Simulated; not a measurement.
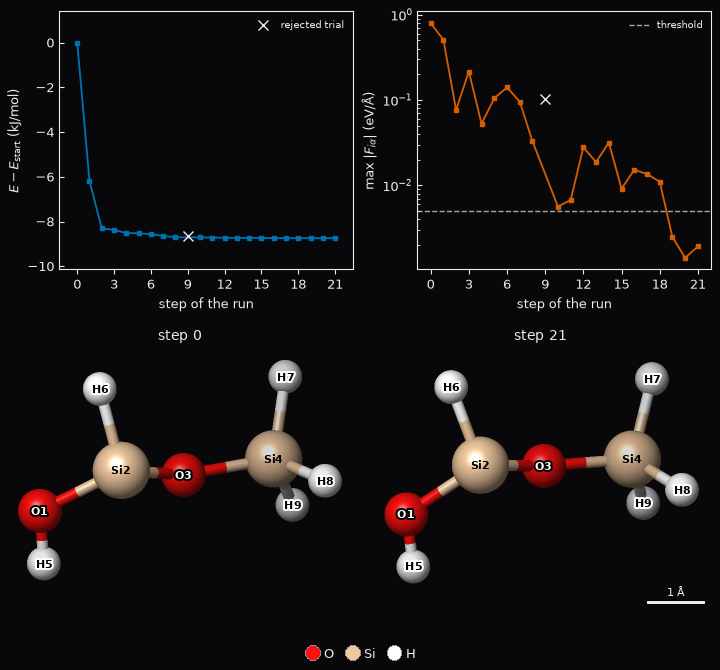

First and last geometry of a relaxation of Si₂H₅O₂ (multiplicity 2), with the history of the run. A ball-and-stick model, seen at a tilt.

The start comes from PBE-D4/def2-SVP.

All numbers below come from UKS PBE0-D4/def2-TZVP.

Input
```yaml
crystal:
  periodic: [false, false, false]
  atoms:
    - {symbol: O, position_ang: [-1.795044, 0.571765, 1.968089]}
    - {symbol: Si, position_ang: [-0.215917, 0.266558, 1.486392]}
    - {symbol: O, position_ang: [-0.173542, 0.006779, -0.173084]}
    - {symbol: Si, position_ang: [0.825247, -0.467572, -1.432721]}
    - {symbol: H, position_ang: [-2.434848, -0.134951, 1.770043]}
    - {symbol: H, position_ang: [0.520104, 1.547403, 1.824806]}
    - {symbol: H, position_ang: [1.670363, 0.689197, -1.893789]}
    - {symbol: H, position_ang: [1.731284, -1.590179, -0.999438]}
    - {symbol: H, position_ang: [-0.039148, -0.935400, -2.567498]}
basis:
  gaussian: {orbitals: def2-TZVP}
magnetization: {spin_polarized: true, initial_magnetization: 1}
hamiltonian: {xc: pbe0, dispersion: d4}
relax: {f_tol: 0.005, max_steps: 150}
```

Question: What do the curves and the structures tell?

Answer: It converged. The energy falls by 8.75 kJ/mol in 20 accepted moves (21 points after the start). The largest force component goes from 0.8 to 0.0019 eV/Å. The line search rejected the trial step at point 9 of the run, counted from 0. H6 moves most after the best rigid fit: 0.19 Å. By element the largest moves are H 0.19 Å, O 0.17 Å, Si 0.09 Å. Among the contacts that change: O1–Si2 1.679 → 1.642 Å, Si2–H6 1.516 → 1.492 Å, Si4–H7 1.505 → 1.485 Å, Si4–H8 1.506 → 1.486 Å. Bond angles that change, for instance: Si2–O3–Si4 143.2° → 149.1°, Si2–O1–H5 115.3° → 118.3°.

```json
{"step": "0", "E − E(0), kJ/mol": "0.00", "largest force component, eV/Å": "0.7981", "note": ""}
{"step": "1", "E − E(0), kJ/mol": "-6.19", "largest force component, eV/Å": "0.5082", "note": ""}
{"step": "2", "E − E(0), kJ/mol": "-8.31", "largest force component, eV/Å": "0.0765", "note": ""}
{"step": "3", "E − E(0), kJ/mol": "-8.37", "largest force component, eV/Å": "0.2160", "note": ""}
{"step": "4", "E − E(0), kJ/mol": "-8.52", "largest force component, eV/Å": "0.0527", "note": ""}
{"step": "5", "E − E(0), kJ/mol": "-8.52", "largest force component, eV/Å": "0.1050", "note": ""}
{"step": "6", "E − E(0), kJ/mol": "-8.57", "largest force component, eV/Å": "0.1407", "note": ""}
{"step": "7", "E − E(0), kJ/mol": "-8.64", "largest force component, eV/Å": "0.0957", "note": ""}
{"step": "8", "E − E(0), kJ/mol": "-8.70", "largest force component, eV/Å": "0.0329", "note": ""}
{"step": "9", "E − E(0), kJ/mol": "-8.66", "largest force component, eV/Å": "0.1029", "note": "rejected"}
{"step": "10", "E − E(0), kJ/mol": "-8.71", "largest force component, eV/Å": "0.0057", "note": ""}
{"step": "11", "E − E(0), kJ/mol": "-8.72", "largest force component, eV/Å": "0.0067", "note": ""}
{"step": "12", "E − E(0), kJ/mol": "-8.73", "largest force component, eV/Å": "0.0279", "note": ""}
{"step": "13", "E − E(0), kJ/mol": "-8.73", "largest force component, eV/Å": "0.0187", "note": ""}
{"step": "14", "E − E(0), kJ/mol": "-8.73", "largest force component, eV/Å": "0.0318", "note": ""}
{"step": "15", "E − E(0), kJ/mol": "-8.74", "largest force component, eV/Å": "0.0091", "note": ""}
{"step": "16", "E − E(0), kJ/mol": "-8.74", "largest force component, eV/Å": "0.0152", "note": ""}
{"step": "17", "E − E(0), kJ/mol": "-8.74", "largest force component, eV/Å": "0.0136", "note": ""}
{"step": "18", "E − E(0), kJ/mol": "-8.74", "largest force component, eV/Å": "0.0111", "note": ""}
{"step": "19", "E − E(0), kJ/mol": "-8.75", "largest force component, eV/Å": "0.0025", "note": ""}
{"step": "20", "E − E(0), kJ/mol": "-8.75", "largest force component, eV/Å": "0.0014", "note": ""}
{"step": "21", "E − E(0), kJ/mol": "-8.75", "largest force component, eV/Å": "0.0019", "note": ""}
```

Timing: a run of the PBE0-D4/def2-TZVP relaxation behind this (9 atoms in its input) took 96 s on 2 threads of AMD EPYC 7R13. Launch command: `dft run in.yaml --threads 2 --pin off --events-out ev --progress --plain --max-ram 22528MiB --backend cpu`. The host was shared, and the program was a development build.
